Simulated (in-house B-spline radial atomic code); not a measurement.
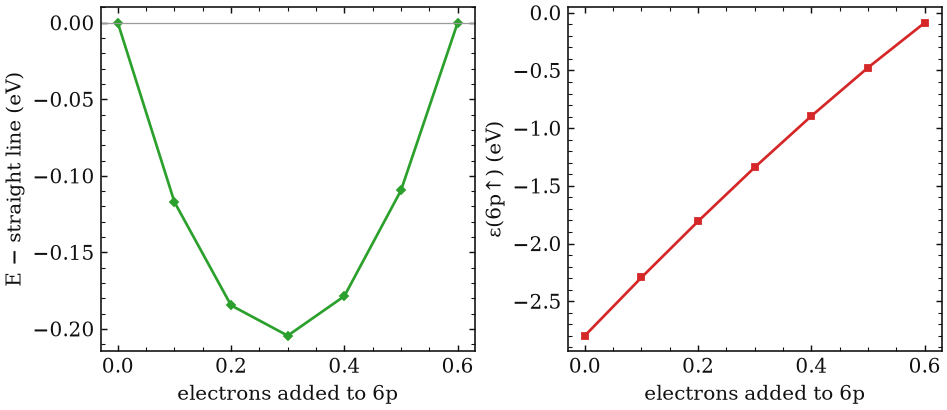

The calculation used an in-house B-spline radial code at this level: scalar-relativistic (spin-free one-electron X2C) LDA (Slater, VWN5), spin-polarised, spherical fractional occupations, Fermi nucleus, basis-set limit. The occupation of the 6p shell is varied from Tl ([Xe] 4f14 5d10 6s2 6p1 (high spin)) to Tl with charge -0.6 ([Xe] 4f14 5d10 6s2 6p1.6 (6p: 1.6 up, 0 down)), with spherical fractional occupations. The plot shows the total energy less the straight line between the end points, and the eigenvalue of 6p↑.

Q: Describe the curve.

A: The curve is convex (below the straight line), with the largest deviation among the points computed, −0.20 eV, at 0.3. The eigenvalue, which is the slope of the energy (Janak's theorem), moves from −2.80 eV at 0 to −0.0869 eV at 0.6. Convexity is the mark of the delocalisation error, which puts fractional charges too low; for p, d and f shells the spherical spreading of the fraction adds to it. One end point is itself fractional, so the deviation from the line between whole numbers would be larger.

Run times: 7 timed runs behind this took 0.14 to 0.4 s of wall time each (median 0.16 s), on one thread (processor not recorded).
